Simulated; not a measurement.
**CH6Si···H2O: density, localisation and related maps**

Input file:

```
crystal:
  periodic: [false, false, false]
  atoms:
    - { symbol: Si, position_ang: [0.247414, -0.002691, 0.115582] }
    - { symbol: C, position_ang: [0.124735, -0.040312, 1.988432] }
    - { symbol: H, position_ang: [-0.579121, -0.811959, 2.351645] }
    - { symbol: H, position_ang: [1.106901, -0.274647, 2.435436] }
    - { symbol: H, position_ang: [-0.179359, 0.942532, 2.394546] }
    - { symbol: H, position_ang: [1.649905, -0.410274, -0.26531] }
    - { symbol: H, position_ang: [0.001174, 1.348767, -0.473551] }
    - { symbol: H, position_ang: [-0.654674, -1.022137, -0.530918] }
    - { symbol: O, position_ang: [-2.498095, 0.550863, 0.782626] }
    - { symbol: H, position_ang: [-2.666558, -0.372134, 0.501601] }
    - { symbol: H, position_ang: [-2.116822, 0.443993, 1.692212] }
basis:
  gaussian: { orbitals: "6-31G*" }
hamiltonian:
  xc: lda
relax:
  f_tol: 0.03
  max_steps: 50
output:
  orbitals: {}
```

Run with:

```sh
dft run input.yaml --threads 1 --pin off --max-ram 2048MiB --backend cpu --events-out ev --progress --plain --runs-dir out
```

The fields are those of the run's last geometry, not of the input's.

All numbers below come from an electronic-structure code, RKS LDA/6-31G*.

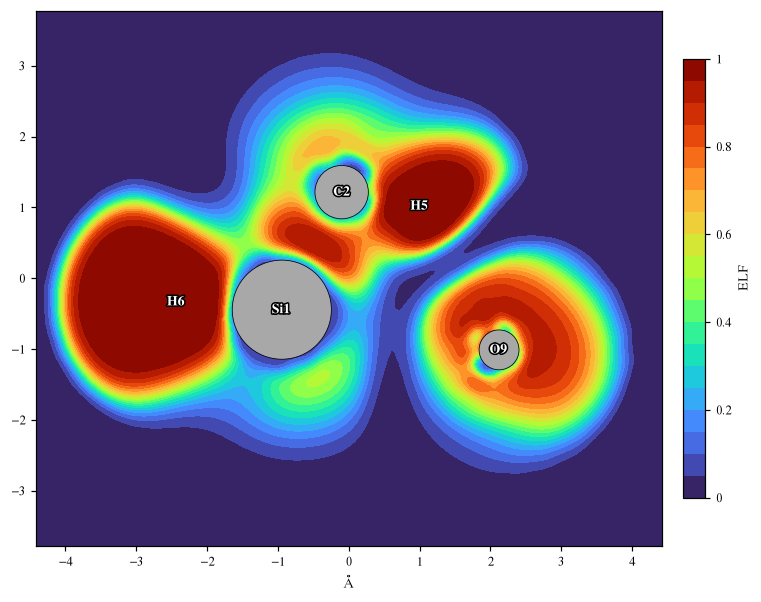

Figure 1. ELF on the plane of atoms Si1, C2 and H5. Grey discs cover the atomic cores.

Question: Interpret the plot.

Answer: Atoms in the plane: Si, C, H and O.
Si1···O9 (3.12 Å): the ELF dips to about 0.05 between them.
C–Si (1.86 Å): the ELF peaks at about 0.95 between the atoms, as expected for localised, covalent bonding.
C–H (1.11 Å): the ELF climbs to about 1 towards the hydrogen, as it does in any bond to H (a covalent bond by its length).
Si–H (1.51 Å): the ELF climbs to about 1 towards the hydrogen.
The ELF also peaks beside O9, away from the bonds: lone-pair regions.

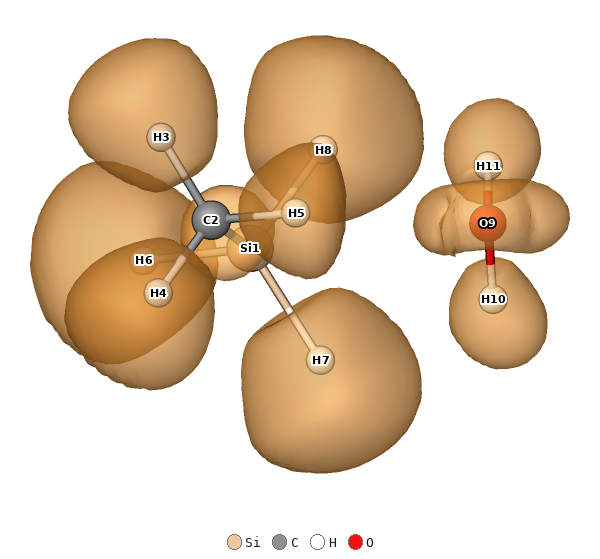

Figure 2. Isosurface of the electron localisation function at 0.85 (orange), seen from one side. Only the valence region is drawn (cores and ρ < 0.01 e/Å³ removed).

Question: What do the ELF domains correspond to?

Answer: The surface consists of one region between bonded C–Si atoms (shared pairs), eight regions around hydrogen nuclei and one lobe on O, pointing away from the bonds (lone pairs, which may merge into one lobe).

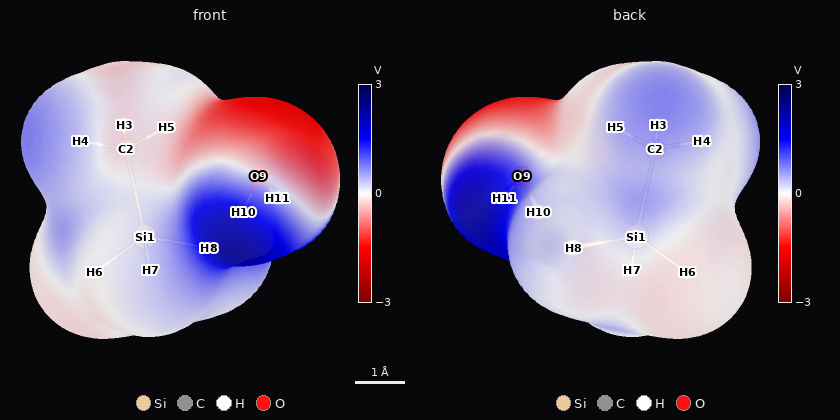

Figure 3. The molecular electrostatic potential painted on the density surface at 0.002 e/bohr³, seen from the front and from behind; red is negative and blue positive.

Question: Which sites attract a positive test charge, and which a negative one?

Answer: A positive charge is drawn to the negative regions and a negative charge to the positive ones. The most negative region (about −1.6 V) lies over O9, the most positive (about +2.3 V) over H10 and H11. O9 is a likely acceptor of a hydrogen bond.

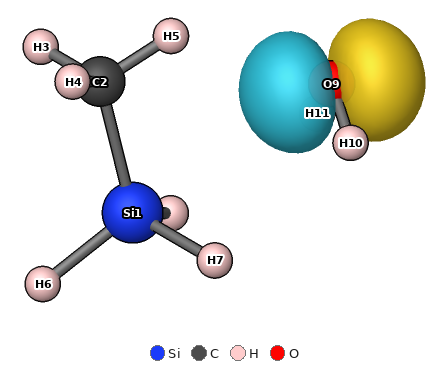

Figure 4. The HOMO at ±0.2 Å⁻³ᐟ² (yellow and cyan are the two phases), seen at a tilt.

Question: Where does this orbital lie, and at what energy?

Answer: Its weight (Hirshfeld) is mainly on O9 (about 80 %); largely a lone pair of O9. Its energy is −6.78 eV.

Run time: the LDA/6-31G* relaxation behind this (11 atoms in its input) needed 42 s on one thread of Intel Xeon at 2.6 GHz (Ice Lake), with a peak memory of 0.15 GiB. The host was shared, and the program was a development build.
